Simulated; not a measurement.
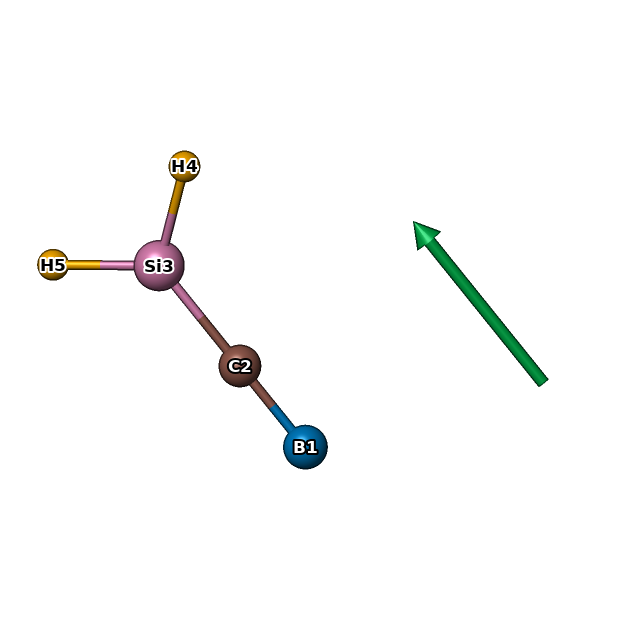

The arrow beside the molecule shows the direction of the dipole moment, from the negative to the positive end (its length means nothing). State: neutral, doublet. The geometry was computed by an optimisation with PBE-D4/def2-SVP. No frequency run is at hand to confirm it as a minimum. Level of theory: UKS PBE-D4/def2-SVP.

Estimate the dipole moment.

1.99 D; it points from the side of B1 to the side of H4, H5 (the outermost atoms at the two ends).

Cost: the run behind this (5 atoms in its input) took 8.5 s of wall time on 2 threads of Arm Neoverse V2. The host was shared, and the program was a development build.
